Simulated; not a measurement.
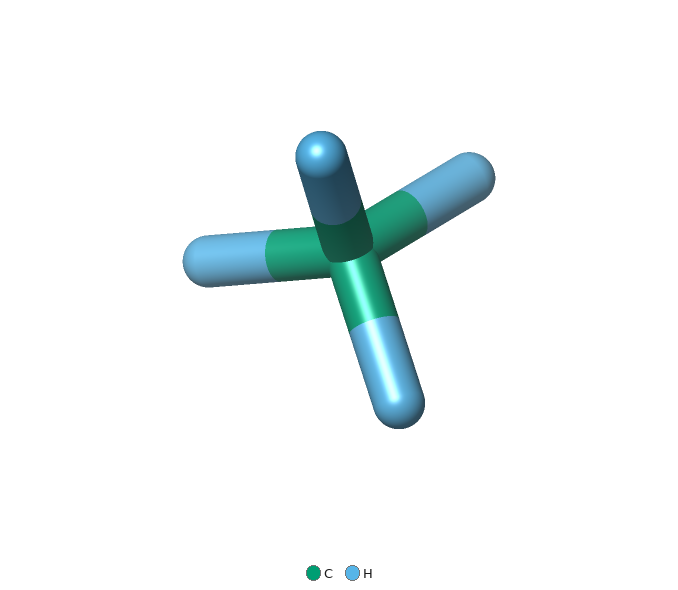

Stick drawing of a structure. Every bond is drawn as one stick, whatever its order.

Question: Which formula does it have?

Answer: CH4, 5 atoms: 1 carbon and 4 hydrogen.

Question: How many atoms are distinct by symmetry?

Answer: 2: 1 C, 4 H.

Question: What is the point group of this geometry?

Answer: Td.

More results for the same structure follow; atom numbers are the same in all pictures, views and colours differ. The computed structure is the end point of a PBE0-D4/def2-TZVP optimisation.

## Geometry

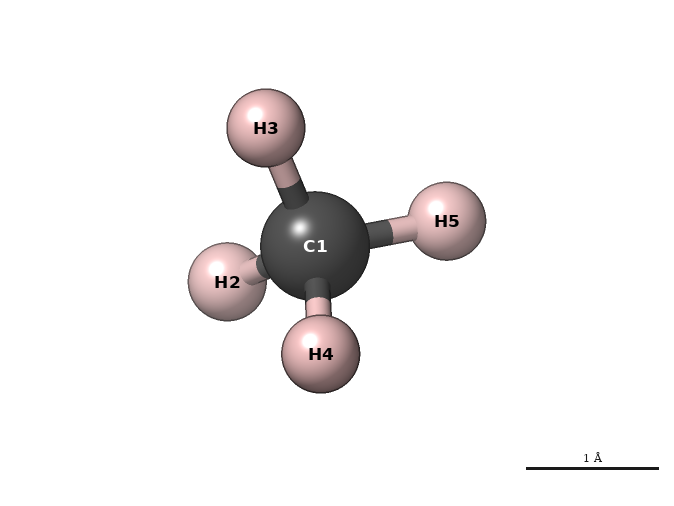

Numbered structure.

Question: Describe the coordination of atom 1.

Answer: C1 has 4 neighbours (H2 at 1.09, H3 at 1.09, H4 at 1.09, H5 at 1.09 Å); the arrangement is tetrahedral.

## Electronic properties

Level of theory: RHF-CCSD(T), frozen core/def2-TZVPP.

Question: What is the T1 diagnostic?

Answer: 0.007.

## Vibrations

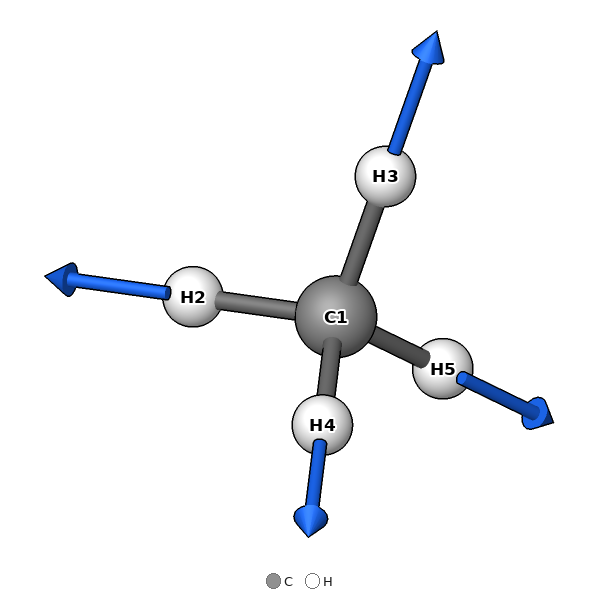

The arrows show one normal mode. Harmonic vibrations computed with RKS PBE0-D4/def2-TZVP at a stationary point of the same level.

Question: What kind of motion is it?

Answer: Mostly in-phase stretching of 4 C–H bonds.

Question: Estimate its harmonic wavenumber.

Answer: 3047 cm⁻¹; it is mode 6 of 9 counted from the lowest.

## Charges

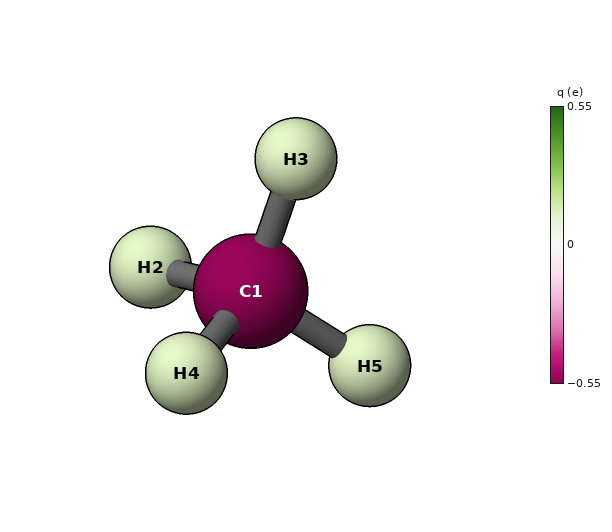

Atoms are coloured by their Mulliken charges. Method: RKS PBE0-D4/def2-TZVP.

Give the Mulliken charges atom by atom.

```json
{"atom": "C1", "value (e)": "−0.53"}
{"atom": "H2", "value (e)": "0.13"}
{"atom": "H3", "value (e)": "0.13"}
{"atom": "H4", "value (e)": "0.13"}
{"atom": "H5", "value (e)": "0.13"}
```

## Thermal motion

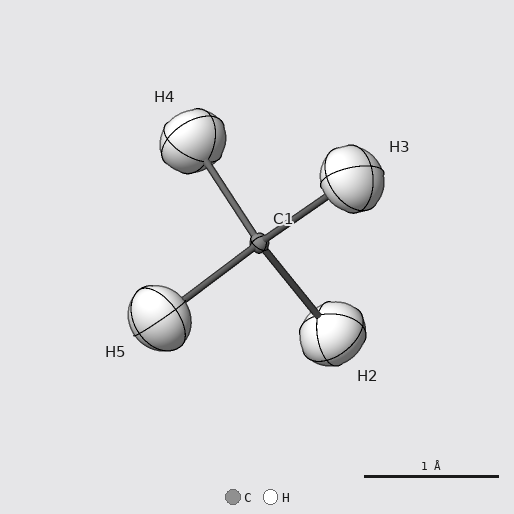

Displacement ellipsoids at the 50 % level, enlarged 2 times, from the internal vibrations of the free molecule (harmonic, no overall translation or rotation; no half-axis is drawn under 0.075 Å). Vibrations computed with RKS PBE0-D4/def2-TZVP. Temperature: 600 K.

Question: Which atom moves most?

Answer: H2, H3, H4, H5, with U_eq = 0.0064 Å².

List U_eq and the three principal root-mean-square amplitudes for each kind of atom.

| atom | U_eq (Å²) | rms amplitudes (Å) |
| --- | --- | --- |
| C1 | 0.00022 | 0.015, 0.015, 0.015 |
| H2, H3, H4, H5 | 0.0064 | 0.071, 0.084, 0.084 |

Mulliken values depend strongly on the basis set and can even reverse the polarity of a bond.

Wall times with 5 atoms in the input: CCSD(T)/def2-TZVPP, 0.35 s; PBE0-D4/def2-TZVP relaxation, 0.96 s; PBE0-D4/def2-TZVP vibrational analysis, 1.7 s. They ran on 4 threads of AMD EPYC 7R13. Launch command: `dft run in.yaml --threads 4 --pin off --events-out ev --progress --plain --max-ram 63488MiB --backend cpu`. Each time covers all that its run computed. The hosts were shared with other jobs. The program was a development build.
